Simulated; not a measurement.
# Cd2CuB2: from a guess to a relaxed structure, part 3 of 3

Where does this trial cell of Cd2CuB2 go when cell and atoms are let free?

DFT PBE, scalar-relativistic, plane waves, PAW. Earlier steps stand in the parts before.

## (4) Relaxation on the finer mesh

The end of the coarse run is made exact in the group found at a tolerance of 0.06 Å and reduced to its primitive cell.

input.yaml reads:

```yaml
crystal:
  lattice:
    - [3.3911128826, 0.0, 0.0]
    - [-1.6955564413, 2.9367899034, 0.0]
    - [0.0, 0.0, 9.1633873839]
  atoms:
    - { symbol: Cd, position: [0.0, 0.0, 0.6675863803] }
    - { symbol: Cd, position: [0.0, 0.0, 0.3324136197] }
    - { symbol: Cu, position: [0.0, 0.0, 0.0] }
    - { symbol: B, position: [0.3333333333, 0.6666666667, 0.0] }
    - { symbol: B, position: [0.6666666667, 0.3333333333, 0.0] }
basis:
  ecutwfc: 420
kpoints:
  mp_grid: { grid: [12, 12, 4] }
hamiltonian:
  xc: pbe
scf:
  occupations: { method: gaussian, width: 0.1 }
output:
  forces: true
  stress: true
  eigenvalues: true
  write_density: true
  write_potential: true
  elf: true
  volumetric_format: npy
relax:
  adjacent_minimum: "off"
  f_tol: 0.01
  max_steps: 80
  cell: { stress_tol: 0.05 }
```

Launch:

```bash
$ dft run input.yaml --threads 1 --pin off --max-ram 2560MiB --backend cpu --events-out ev --progress --plain --runs-dir out
```

The program printed:

```text
Warning: RAYON_NUM_THREADS=1 ignored (pool sized by the plan → 1); use --threads N
Engine: dft, aarch64-unknown-linux-gnu
Pseudopotentials: kind: paw
Pseudopotential: Cd, paw, valence charge 20, recommended cutoff 420 eV (normal), Cd.paw
Pseudopotential: Cu, paw, valence charge 19, recommended cutoff 420 eV (normal), Cu.paw
Pseudopotential: B, paw, valence charge 3, recommended cutoff 420 eV (normal), B.paw
Functional definition: PBE
  parameter kappa = 0.804
  parameter beta = 0.06672455060314922
  exchange = pbe_x(kappa = kappa, mu = beta*pi^2/3)
  correlation = pbe_c(beta = beta)
Crystal: 5 atoms, lattice volume = 91.258 Å³
Basis set: ecut = 420 eV, 1783 PW (Γ), exchange–correlation on 48×48×128 points (8 copies of the dense FFT grid, shifted against one another)
Bands: 39, of which v1, the nominal top of the filled ones, is band 33 counted from 1 (32 counted from 0)
Symmetry: 24 space group operations
Space group: P6/mmm (ITA 191), of the structure as read, at distance tolerance 4.5e-5 Å
k-points: 57 of 576
Non-local potential: Cd, projectors of the file, l = 0: 3, l = 1: 2, l = 2: 2, l = 3: 1
Non-local potential: Cu, projectors of the file, l = 0: 3, l = 1: 2, l = 2: 3, l = 3: 1
Non-local potential: B, projectors of the file, l = 0: 2, l = 1: 2, l = 2: 1
PAW form: soft (Blöchl's): semilocal exchange-correlation on the pseudo side does not see the compensation charge
PAW one-centre angular grid: Cd, 590 points (default); XC on 64 Gauss nodes
PAW one-centre angular grid: Cu, 590 points (default); XC on 64 Gauss nodes
PAW one-centre angular grid: B, 110 points (default); XC on 64 Gauss nodes
Initial density: superposition of atomic densities (neutral atoms: chi_scale 0, normalization atom), corrected by the library's trained network
Initial wavefunctions: pseudopotential atomic-orbital guess
Functional: x = pbe(κ = 0.804, μ = 0.2195149727645171), c = pbe(β = 0.06672455060314922)
SCF iter   1: F=—  HF=-23443.535450 eV  |F-HF|=—  |Δ(HF+E_count)|=         —  Δρ=1.07e-2  dr2=1.99e-1  ethr=1.77e-3  ⟨swp⟩=5.7  Hψ=8551  notcnv=0
preconditioner: auto → Resta (q_TF=auto, 2.578 Å⁻¹)  ε∞=7.0  [insulator: Δε(μ)=0.123 eV  Ē_g=10.167 eV  σ=0.100 eV  W_gap=0.61  n_scr=36 (ndim 8)  ℏωp=24.9 eV  f_vac=0.007  D(μ)=1.05/eV (n_scr^D=4)  ε∞_Penn≈7.0]
SCF iter   2: F=—  HF=-23443.514649 eV  |F-HF|=—  |Δ(HF+E_count)|=   2.08e-2  Δρ=2.83e-3  dr2=3.43e-2  ethr=3.06e-4  ⟨swp⟩=2.0  Hψ=3238  notcnv=0  defer=32
preconditioner: auto → Kerker (q_TF=auto, 2.578 Å⁻¹)  [metal: Δε(μ)=0.104 eV  Ē_g=10.140 eV  σ=0.100 eV  W_gap=0.47  n_scr=36 (ndim 8)  ℏωp=24.9 eV  f_vac=0.007  D(μ)=1.07/eV (n_scr^D=4)]
SCF iter   3: F=—  HF=-23443.510321 eV  |F-HF|=—  |Δ(HF+E_count)|=   4.33e-3  Δρ=2.54e-3  dr2=2.30e-2  ethr=5.27e-5  ⟨swp⟩=2.0  Hψ=2496  notcnv=0  defer=32
SCF iter   4: F=—  HF=-23443.507134 eV  |F-HF|=—  |Δ(HF+E_count)|=   3.19e-3  Δρ=8.51e-4  dr2=9.31e-4  ethr=3.54e-5  ⟨swp⟩=1.9  Hψ=2362  notcnv=0  defer=32
SCF iter   5: F=—  HF=-23443.507041 eV  |F-HF|=—  |Δ(HF+E_count)|=   9.38e-5  Δρ=2.00e-4  dr2=7.67e-5  ethr=1.43e-6  ⟨swp⟩=2.1  Hψ=3319  notcnv=0  defer=42
SCF iter   6: F=—  HF=-23443.507061 eV  |F-HF|=—  |Δ(HF+E_count)|=   2.09e-5  Δρ=6.60e-5  dr2=4.33e-6  ethr=1.18e-7  ⟨swp⟩=2.0  Hψ=2769  notcnv=0  defer=42
SCF iter   7: F=—  HF=-23443.507063 eV  |F-HF|=—  |Δ(HF+E_count)|=   1.79e-6  Δρ=2.76e-5  dr2=9.12e-7  ethr=6.66e-9  ⟨swp⟩=2.0  Hψ=3323  notcnv=0  defer=42
SCF iter   8: F=—  HF=-23443.507063 eV  |F-HF|=—  |Δ(HF+E_count)|=   7.17e-8  Δρ=1.04e-5  dr2=1.40e-7  ethr=1.40e-9  ⟨swp⟩=2.1  Hψ=3506  notcnv=0  defer=42
SCF iter   9: F=-23443.507063 eV  HF=-23443.507063 eV  |F-HF|=9.94e-9  |Δ(HF+E_count)|=   2.79e-8  Δρ=4.01e-6  dr2=2.91e-8  ethr=1.54e-10  ⟨swp⟩=12.1  Hψ=13477  notcnv=0
SCF 1 converged in 9 iterations: F = -23443.507063 eV  dr2 = 2.91e-8
relax step   1: F+E_penalty+E_count = -23443.50706329 eV  Δ(F+E_penalty+E_count) = +0.000e0 eV  max|allowed force component| = 4.523e-2 eV/Å  Δτ_max = 0.0000 Å  P = -0.292 GPa  Ω = 91.258 Å³  (9 SCF iters, dr2 threshold 1.00e-7 eV, accepted)
Crystal: 5 atoms, lattice volume = 90.577 Å³
Basis set: ecut = 420 eV, 1759 PW (Γ), exchange–correlation on 48×48×128 points (8 copies of the dense FFT grid, shifted against one another)
Initial density: handed on by an earlier stage of this run
Initial wavefunctions: those handed on with the density
iter 1 solved again at ethr=3.70e-6 eV; its pass at ethr=3.10e-3 eV (dr2=2.40e-3 eV) is discarded
SCF iter   1: F=—  HF=-23443.510576 eV  |F-HF|=—  |Δ(HF+E_count)|=         —  Δρ=1.71e-3  dr2=2.37e-3  ethr=3.70e-6  ⟨swp⟩=2.1  Hψ=10657  notcnv=0
preconditioner: auto → Kerker (q_TF=auto, 2.582 Å⁻¹)  [metal: Δε(μ)=0.048 eV  Ē_g=10.150 eV  σ=0.100 eV  W_gap=0.26  n_scr=36 (ndim 8)  ℏωp=25.0 eV  f_vac=0.007  D(μ)=1.22/eV (n_scr^D=4)]
SCF iter   2: F=—  HF=-23443.510460 eV  |F-HF|=—  |Δ(HF+E_count)|=   1.16e-4  Δρ=1.57e-3  dr2=1.35e-3  ethr=3.65e-6  ⟨swp⟩=2.0  Hψ=3935  notcnv=0
SCF iter   3: F=—  HF=-23443.510168 eV  |F-HF|=—  |Δ(HF+E_count)|=   2.92e-4  Δρ=4.23e-4  dr2=2.65e-4  ethr=2.08e-6  ⟨swp⟩=2.0  Hψ=3683  notcnv=0
SCF iter   4: F=—  HF=-23443.510135 eV  |F-HF|=—  |Δ(HF+E_count)|=   3.31e-5  Δρ=2.12e-4  dr2=5.19e-5  ethr=4.08e-7  ⟨swp⟩=2.1  Hψ=2965  notcnv=0
SCF iter   5: F=—  HF=-23443.510129 eV  |F-HF|=—  |Δ(HF+E_count)|=   5.97e-6  Δρ=4.99e-5  dr2=4.28e-6  ethr=7.98e-8  ⟨swp⟩=2.2  Hψ=3056  notcnv=0
SCF iter   6: F=—  HF=-23443.510128 eV  |F-HF|=—  |Δ(HF+E_count)|=   3.74e-7  Δρ=4.73e-5  dr2=1.75e-6  ethr=6.59e-9  ⟨swp⟩=2.0  Hψ=3191  notcnv=0
SCF iter   7: F=-23443.510128 eV  HF=-23443.510128 eV  |F-HF|=2.07e-7  |Δ(HF+E_count)|=   3.09e-8  Δρ=1.32e-5  dr2=3.05e-7  ethr=7.69e-10  ⟨swp⟩=6.5  Hψ=14273  notcnv=0
SCF 2 converged in 7 iterations: F = -23443.510128 eV  dr2 = 3.05e-7
relax step   2: F+E_penalty+E_count = -23443.51012802 eV  Δ(F+E_penalty+E_count) = -3.065e-3 eV  max|allowed force component| = 9.357e-5 eV/Å  Δτ_max = 0.0147 Å  P = -0.102 GPa  Ω = 90.577 Å³  energy of the carried Pulay correction = +4.084e-4 eV  (7 SCF iters, dr2 threshold 5.00e-7 eV, accepted)
Crystal: 5 atoms, lattice volume = 90.130 Å³
Basis set: ecut = 420 eV, 1747 PW (Γ), exchange–correlation on 48×48×128 points (8 copies of the dense FFT grid, shifted against one another)
iter 1 solved again at ethr=1.49e-6 eV; its pass at ethr=3.10e-3 eV (dr2=9.71e-4 eV) is discarded
SCF iter   1: F=—  HF=-23443.510978 eV  |F-HF|=—  |Δ(HF+E_count)|=         —  Δρ=1.07e-3  dr2=8.54e-4  ethr=1.49e-6  ⟨swp⟩=2.1  Hψ=9903  notcnv=0
preconditioner: auto → Kerker (q_TF=auto, 2.584 Å⁻¹)  [metal: Δε(μ)=0.056 eV  Ē_g=10.166 eV  σ=0.100 eV  W_gap=0.31  n_scr=36 (ndim 8)  ℏωp=25.0 eV  f_vac=0.006  D(μ)=1.31/eV (n_scr^D=4)]
SCF iter   2: F=—  HF=-23443.510952 eV  |F-HF|=—  |Δ(HF+E_count)|=   2.59e-5  Δρ=1.01e-3  dr2=5.78e-4  ethr=1.31e-6  ⟨swp⟩=2.0  Hψ=4064  notcnv=0
SCF iter   3: F=—  HF=-23443.510827 eV  |F-HF|=—  |Δ(HF+E_count)|=   1.25e-4  Δρ=2.02e-4  dr2=7.61e-5  ethr=8.89e-7  ⟨swp⟩=2.0  Hψ=2709  notcnv=0
SCF iter   4: F=—  HF=-23443.510832 eV  |F-HF|=—  |Δ(HF+E_count)|=   4.75e-6  Δρ=1.50e-4  dr2=2.56e-5  ethr=1.17e-7  ⟨swp⟩=2.0  Hψ=3373  notcnv=0
SCF iter   5: F=—  HF=-23443.510828 eV  |F-HF|=—  |Δ(HF+E_count)|=   3.44e-6  Δρ=2.69e-5  dr2=1.55e-6  ethr=3.94e-8  ⟨swp⟩=2.0  Hψ=2464  notcnv=0
SCF iter   6: F=—  HF=-23443.510828 eV  |F-HF|=—  |Δ(HF+E_count)|=   2.87e-8  Δρ=2.80e-5  dr2=4.75e-7  ethr=2.38e-9  ⟨swp⟩=2.0  Hψ=3215  notcnv=0
SCF iter   7: F=-23443.510828 eV  HF=-23443.510828 eV  |F-HF|=6.79e-9  |Δ(HF+E_count)|=   2.07e-8  Δρ=4.49e-6  dr2=2.65e-8  ethr=2.99e-10  ⟨swp⟩=8.1  Hψ=13144  notcnv=0
SCF 3 converged in 7 iterations: F = -23443.510828 eV  dr2 = 2.65e-8
relax step   3: F+E_penalty+E_count = -23443.51082818 eV  Δ(F+E_penalty+E_count) = -7.002e-4 eV  max|allowed force component| = 3.538e-3 eV/Å  Δτ_max = 0.0003 Å  P = +0.014 GPa  Ω = 90.130 Å³  energy of the carried Pulay correction = +6.781e-4 eV  (7 SCF iters, dr2 threshold 1.94e-7 eV, accepted)
Initial wavefunctions: pseudopotential atomic-orbital guess (no wavefunctions were taken with the density)
iter 1 solved again at ethr=3.93e-8 eV; its pass at ethr=3.10e-3 eV (dr2=2.55e-5 eV) is discarded
SCF iter   1: F=—  HF=-23443.510209 eV  |F-HF|=—  |Δ(HF+E_count)|=         —  Δρ=3.43e-5  dr2=2.04e-7  ethr=3.93e-8  ⟨swp⟩=3.2  Hψ=14223  notcnv=0
preconditioner: auto → Kerker (q_TF=auto, 2.584 Å⁻¹)  [metal: Δε(μ)=0.057 eV  Ē_g=10.173 eV  σ=0.100 eV  W_gap=0.31  n_scr=36 (ndim 8)  ℏωp=25.0 eV  f_vac=0.006  D(μ)=1.30/eV (n_scr^D=4)]
SCF iter   2: F=—  HF=-23443.510214 eV  |F-HF|=—  |Δ(HF+E_count)|=   4.99e-6  Δρ=1.72e-5  dr2=5.99e-8  ethr=3.14e-10  ⟨swp⟩=2.0  Hψ=3700  notcnv=0
SCF iter   3: F=—  HF=-23443.510214 eV  |F-HF|=—  |Δ(HF+E_count)|=   1.38e-7  Δρ=4.61e-6  dr2=1.06e-8  ethr=9.21e-11  ⟨swp⟩=2.0  Hψ=3385  notcnv=0
SCF iter   4: F=—  HF=-23443.510214 eV  |F-HF|=—  |Δ(HF+E_count)|=   9.72e-9  Δρ=4.37e-6  dr2=1.33e-8  ethr=1.64e-11  ⟨swp⟩=2.0  Hψ=4071  notcnv=0
SCF iter   5: F=—  HF=-23443.510214 eV  |F-HF|=—  |Δ(HF+E_count)|=   2.35e-9  Δρ=1.37e-6  dr2=2.79e-9  ethr=1.64e-11  ⟨swp⟩=2.0  Hψ=3861  notcnv=0
SCF iter   6: F=—  HF=-23443.510214 eV  |F-HF|=—  |Δ(HF+E_count)|=  8.73e-11  Δρ=5.59e-7  dr2=5.18e-10  ethr=4.30e-12  ⟨swp⟩=2.0  Hψ=2636  notcnv=0
SCF iter   7: F=—  HF=-23443.510214 eV  |F-HF|=—  |Δ(HF+E_count)|=  3.64e-12  Δρ=4.56e-7  dr2=2.00e-10  ethr=1.00e-12  ⟨swp⟩=1.5  Hψ=2256  notcnv=0
SCF iter   8: F=-23443.510214 eV  HF=-23443.510214 eV  |F-HF|=3.64e-12  |Δ(HF+E_count)|=  1.46e-11  Δρ=3.84e-8  dr2=9.83e-12  ethr=1.00e-12  ⟨swp⟩=4.7  Hψ=9678  notcnv=0
SCF 4 converged in 8 iterations: F = -23443.510214 eV  dr2 = 9.83e-12
relax step   4: F+E_penalty+E_count = -23443.51021379 eV  Δ(F+E_penalty+E_count) = +6.144e-4 eV  max|allowed force component| = 3.590e-3 eV/Å  Δτ_max = 0.0000 Å  P = +0.011 GPa  Ω = 90.130 Å³  stress off target by 4.81e-2 GPa  SCF on the basis re-selected at this cell (its energy is not comparable with the rows above)  (8 SCF iters)
basis re-selected at this cell: Δ(F+E_penalty+E_count) = +6.144e-4 eV, ΔP = -0.003 GPa vs the last step (what re-selecting the basis moved, of the pressure what is left beyond the Pulay correction that the steps carried, after the strain that the cell walked since its last selection, with what the two solves' SCF thresholds leave and, on support functions, any second-order correction that the steps lacked; it is no measure of the basis error at this ecutwfc). This SCF's stress stands 4.81e-2 GPa from its target on what of the cell is left free (relax.cell.stress_tol is 5.00e-2 GPa) and its largest allowed force component is 3.59e-3 eV/Å (relax.f_tol is 1.00e-2 eV/Å): within both
SCF converged after 8 iterations
Free energy (F): -23443.510214 eV
Harris-Foulkes:  -23443.510214 eV  (|F-HF|=3.64e-12)
Internal energy: -23443.503722 eV  (E = F + TS)
E sigma→0 (E₀):  -23443.506968 eV
Entropy (-TS):   -0.006492 eV (-1.298 meV/atom)
Fermi energy:    9.949089 eV
--- Per-component energies (eV) ---
  E_band       = -1457.686255
  E_kinetic    = 1400.970934
  E_local      = -12595.027608  (includes V_loc(G=0)·N_el)
  E_nonlocal   = 466.798813
  E_hartree    = 5710.586201
  E_xc         = -506.186289
  E_vxc        = -633.582664  (∫ρ·V_xc dr)
  E_paw        = -9975.395590  (= ΣΔE_a)
  E_vpaw       = -1518.018424  (= ΣTr[D̂ρ^β])
  E_aug_tail   = 0.000275  (compensation charges beyond the density's cutoff)
  E_ewald      = -7945.250458
  E_smearing   = -0.006492  (= −TS)
  E_closure    = -0.000000  (closes the sum)
  Σ components = -23443.510214   (vs F -23443.510214, Δ=0.00e0)
--- Forces (eV/Å), atoms counted from 1 ---
  atom   1  Cd    -0.00000000    -0.00000000     0.00358996
  atom   2  Cd     0.00000000     0.00000000    -0.00358996
  atom   3  Cu     0.00000000    -0.00000000     0.00000000
  atom   4  B     -0.00000000    -0.00000000     0.00000000
  atom   5  B      0.00000000     0.00000000    -0.00000000
  max |Σ_I F_I| component: 1.73e-18 eV/Å
--- Stress (GPa, compression-positive) ---
        0.040747      -0.000000       0.000000
       -0.000000       0.040747       0.000000
        0.000000       0.000000      -0.048139
  P = ⅓ Tr σ = 0.0111 GPa (0.111 kbar)
--- Band table (eV; the first three rows and the last of 57) ---
  k-point 0: bands = ["-104.6155", "-92.5272", "-92.5263", "-62.0931", "-62.0931", "-61.7152", "-53.5902", "-53.5774", "-53.5774", "-53.5762", "-53.5762", "-53.5744", "-2.7908", "1.1132", "1.4772", "1.4894", "1.4894", "1.5280", "1.5280", "1.6673", "1.6673", "1.8654", "1.8654", "2.8405", "2.8405", "3.8096", "4.0694", "5.5676", "5.5676", "5.7141", "8.1845", "10.7385", "11.7846", "11.7846", "12.5453", "12.5453", "14.0359", "16.3403", "16.5217"]
  k-point 1: bands = ["-104.6155", "-92.5272", "-92.5263", "-62.0931", "-62.0931", "-61.7153", "-53.5902", "-53.5774", "-53.5774", "-53.5762", "-53.5762", "-53.5744", "-2.7897", "1.1088", "1.4767", "1.4899", "1.4899", "1.5274", "1.5274", "1.6666", "1.6666", "1.8662", "1.8662", "2.8405", "2.8405", "3.5018", "4.5410", "5.5674", "5.5674", "5.7502", "7.6133", "11.4558", "11.7846", "11.7846", "12.5465", "12.5465", "14.0360", "15.7899", "16.3393"]
  k-point 2: bands = ["-104.6155", "-92.5272", "-92.5263", "-62.0931", "-62.0931", "-61.7153", "-53.5902", "-53.5774", "-53.5774", "-53.5762", "-53.5762", "-53.5744", "-2.7885", "1.1043", "1.4762", "1.4905", "1.4905", "1.5269", "1.5269", "1.6660", "1.6660", "1.8669", "1.8669", "2.8405", "2.8405", "3.3600", "4.8768", "5.5671", "5.5671", "5.8386", "7.0670", "11.7847", "11.7847", "12.2189", "12.5478", "12.5478", "14.0361", "14.9841", "16.3385"]
  k-point 56: bands = ["-104.6154", "-92.5267", "-92.5258", "-62.0951", "-62.0951", "-61.7150", "-53.5893", "-53.5836", "-53.5836", "-53.5824", "-53.5824", "-53.5735", "1.1452", "1.1452", "1.3553", "1.4035", "1.4035", "1.6155", "1.6155", "1.6821", "1.6821", "1.7984", "1.7984", "1.8416", "2.5137", "4.9393", "4.9393", "5.2492", "5.2492", "5.9271", "9.1147", "10.3349", "10.3349", "11.7230", "12.2366", "12.2652", "12.2652", "12.7421", "12.7421"]
--- Relaxed structure (3 steps of the walk, 3 accepted, 1 SCFs on fresh bases) ---
  F+E_penalty+E_count = -23443.51021379 eV   max|allowed force component| = 3.590e-3 eV/Å   (the final SCF, on the basis selected at the relaxed cell)
  cell:  # Å, volume = 90.1300 Å³
    - [3.3905541356725077, 2.4177297694280024e-34, 0.0]
    - [-1.6952770678362539, 2.9363060143987814, 0.0]
    - [-3.266566940406833e-35, 0.0, 9.053103469060936]
  atoms:
    - { symbol: Cd, position: [2.2485336440579244e-35, -1.0639578655017583e-35, 0.6659405842042032] }
    - { symbol: Cd, position: [-2.4842537207230183e-35, -1.0639578655017583e-35, 0.33405941579579673] }
    - { symbol: Cu, position: [9.313413531189028e-36, 5.767232282182083e-35, 0.0] }
    - { symbol: B, position: [0.33333333333333326, 0.6666666666666666, 0.0] }
    - { symbol: B, position: [0.6666666666666666, 0.3333333333333333, 0.0] }
```

Wall time 37 s (1 thread of Arm Neoverse V2, shared host); peak memory 0.47 GiB.

Relaxation path:

```csv
step,energy from step 1 (eV/cell),largest force component (eV/Å),pressure (GPa),volume (Å³)
1,0.0000,0.0452,-0.29,91.26
2,-0.0031,0.0001,-0.10,90.58
3,-0.0038,0.0035,0.01,90.13
4,-0.0032,0.0036,0.01,90.13
```

Step 1 is the start. Step 4 repeats the geometry before it on a plane-wave basis chosen anew for that cell, so its energy need not be comparable with the rows above.

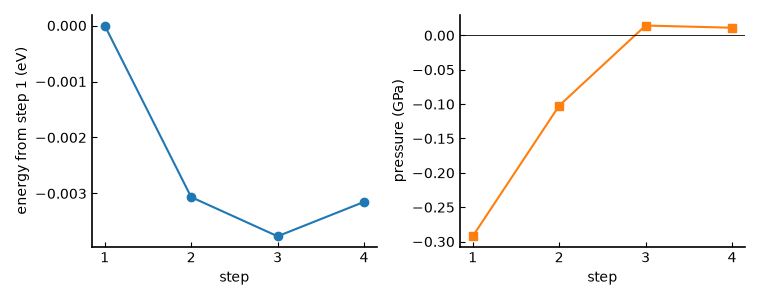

Energy and pressure along the relaxation.

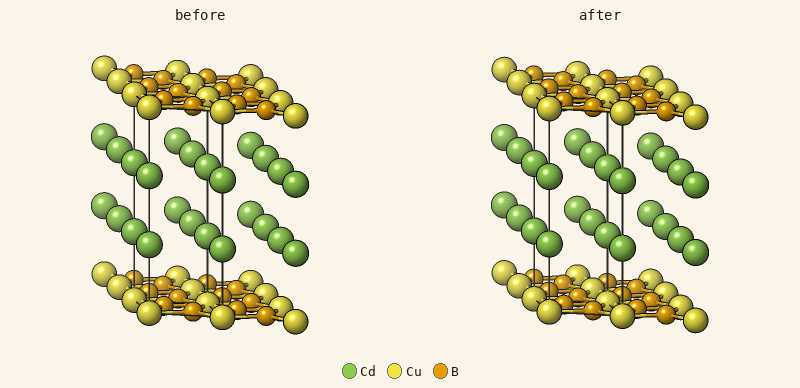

Before and after, at one scale.

|  | before | after | change |
| --- | --- | --- | --- |
| a (Å) | 3.391 | 3.391 | 0.0 % |
| b (Å) | 3.391 | 3.391 | 0.0 % |
| c (Å) | 9.163 | 9.053 | -1.2 % |
| volume (Å³/atom) | 18.25 | 18.03 | -1.2 % |
| shortest distance (Å) | 1.958 | 1.958 | 0.0 % |
| space group (0.01 Å) | P6/mmm | P6/mmm | same |

The run keeps the 24 symmetry operations of the start, so it could not have lowered the symmetry.

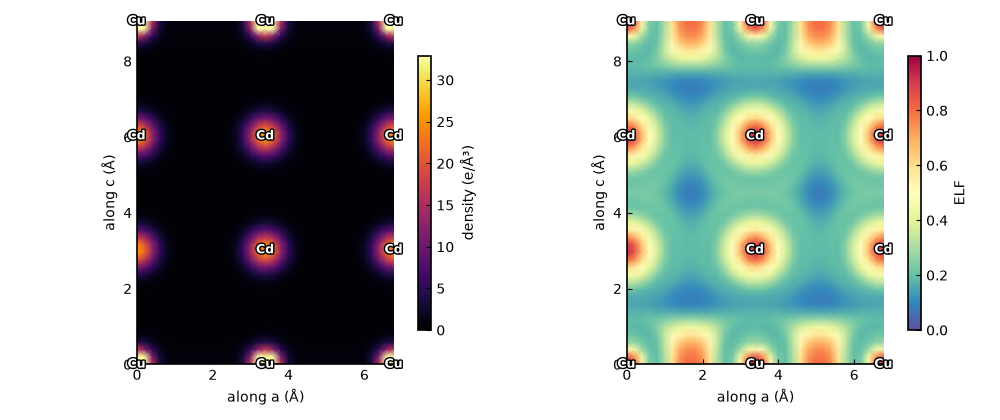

Density (left) and ELF (right) in a lattice plane of the grid's cell (edges 3.39 and 9.05 Å, at 0.000 of the third edge), which holds Cd and Cu. Only atoms in the plane are labelled; the density scale stops at 32.94 e/Å³. Both are smooth fields of the valence electrons: close to the nuclei they are not physical.

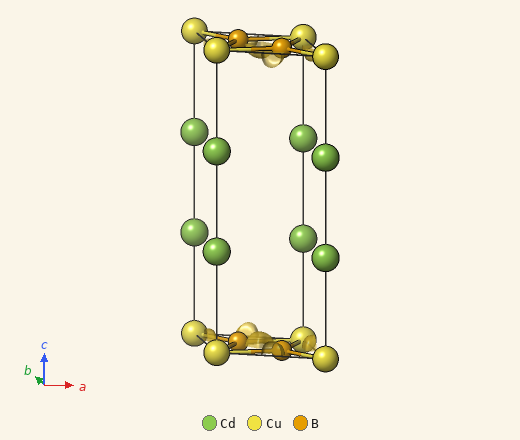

Surface of ELF = 0.74, drawn in one cell.

The highest ELF values outside the cores: 0.80 on the B–B line, 1.0 Å from B.

## (5) Summary of results

What follows sums up all 3 parts. Changes of volume or cell count from the first structure of part 1.

| quantity | value |
| --- | --- |
| symmetry at the end (tolerance 0.05 Å) | space group P6/mmm (No. 191) |
| conventional cell | a = 3.391 Å, b = 3.391 Å, c = 9.053 Å, α = 90.00°, β = 90.00°, γ = 120.00° |
| volume | 18.03 Å³/atom |
| energy over the elements | +0.48 eV/atom |
| gap on the mesh | none (metal) |

The space group P6/mmm (No. 191) is kept, and the volume per atom grows by 13.5 % from the first guess. With a positive formation energy it can't be a ground state. No finished test with a distortion of lower symmetry is shown, so the end may be a saddle point.
